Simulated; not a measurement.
# Work function of 2H-TaSe₂ bilayer

2H-TaSe₂ bilayer between vacuum on both sides (PBE-D3(BJ), 18 × 18 k-points in the plane). The curve is the electrostatic potential energy of an electron, averaged over planes parallel to the surface; zero is the Fermi level.

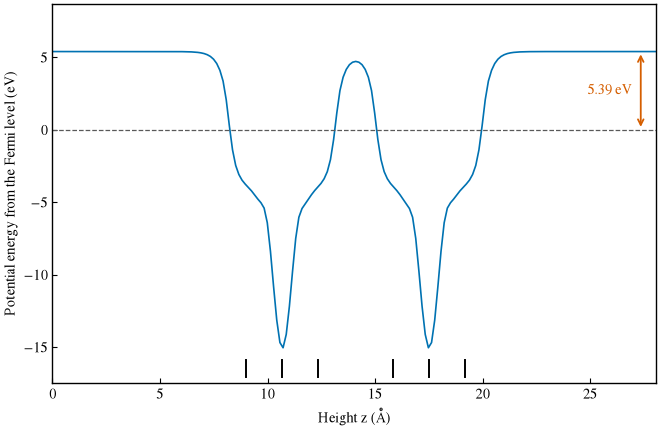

Away from the layers the potential is flat, and its height above the Fermi level is the work function: 5.39 eV on both faces. The ticks at the foot mark the six atomic layers, 10.2 Å from the first to the last. Near the atoms the curve depends on how their cores are smoothed; only its flat parts count here.

Values given without a source come from calculations.

Run time: 27 s on 4 threads of Intel Xeon Platinum 8488C (Sapphire Rapids), shared host (SCF, bands and DOS, PBE-D3(BJ), TaSe2, 6 atoms, k-mesh 18×18×1, cutoff 420 eV).
